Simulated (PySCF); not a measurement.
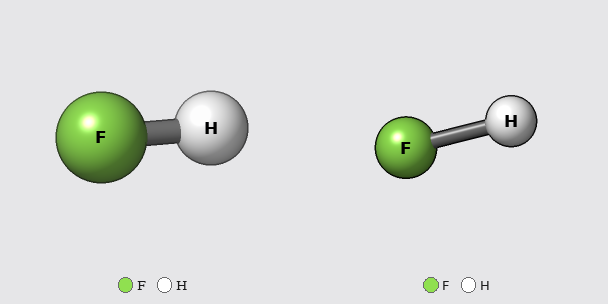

Both panels show the same species.

The geometry was computed by an optimisation with PBE0-D4/def2-TZVP. No frequency run is at hand to confirm it as a minimum.

What is the molecular formula?

HF, 2 atoms: 1 hydrogen and 1 fluorine.

How many bonds of each kind are drawn?

1 F–H. Sticks follow a distance rule.

What is the point group of this geometry?

C∞v.

The PBE0-D4/def2-TZVP relaxation behind this (2 atoms in its input) took 2 s of wall time on 4 threads of Arm Neoverse V1. The host was shared with other jobs, which can slow a run.
